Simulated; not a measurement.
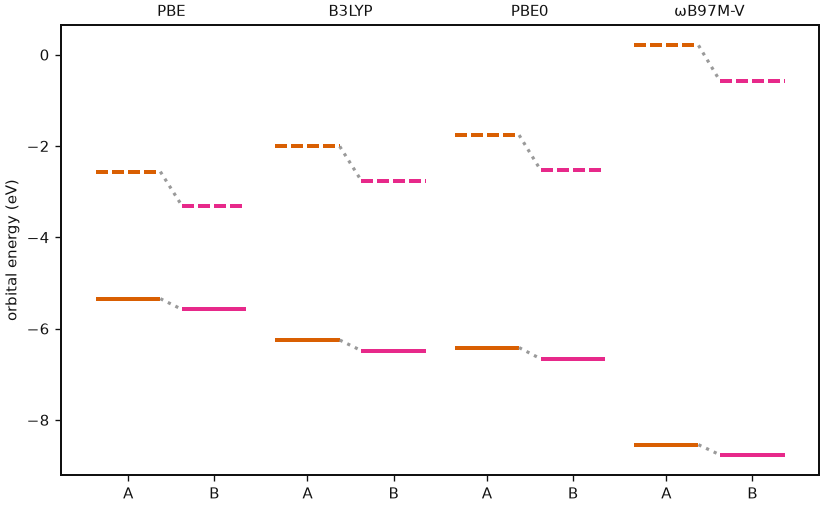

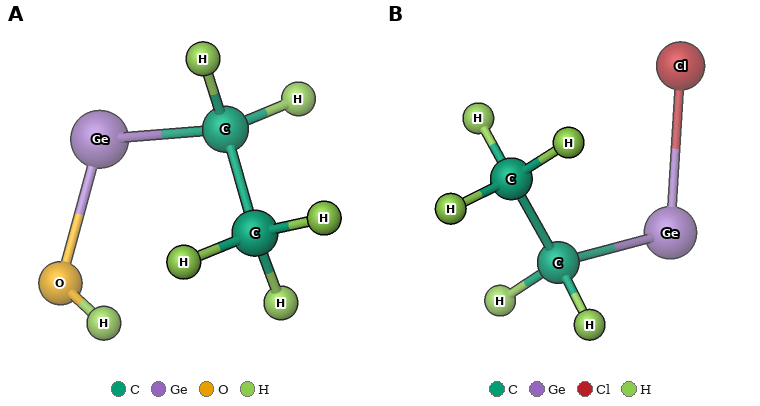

One change: A, C₂H₆GeO (SMILES C[CH2][Ge][OH]), becomes B, C₂H₅ClGe (SMILES C[CH2][Ge][Cl]). OH on Ge is replaced by Cl. HOMO (solid) and LUMO (dashed) computed in def2-TZVPP at PBE0-D4/def2-TZVP geometries, both minima by their frequencies, gas phase. Empty levels above zero depend strongly on the basis.

**What does the change do to HOMO and LUMO?**

PBE: the HOMO falls by 0.23 eV, the LUMO falls by 0.74 eV, and the separation goes from 2.78 to 2.27 eV. B3LYP: the HOMO falls by 0.23 eV, the LUMO falls by 0.75 eV, and the separation goes from 4.24 to 3.73 eV. PBE0: the HOMO falls by 0.25 eV, the LUMO falls by 0.77 eV, and the separation goes from 4.65 to 4.13 eV. ωB97M-V: the HOMO falls by 0.22 eV, the LUMO falls by 0.78 eV, and the separation goes from 8.75 to 8.19 eV.

**Do the functionals agree on the effect?**

They agree on the direction for both levels; the HOMO shift lies between −0.25 and −0.22 eV and the LUMO shift between −0.78 and −0.74 eV, while the separations themselves differ by up to 6.0 eV between functionals.

Caveats: one conformer of each flexible molecule.
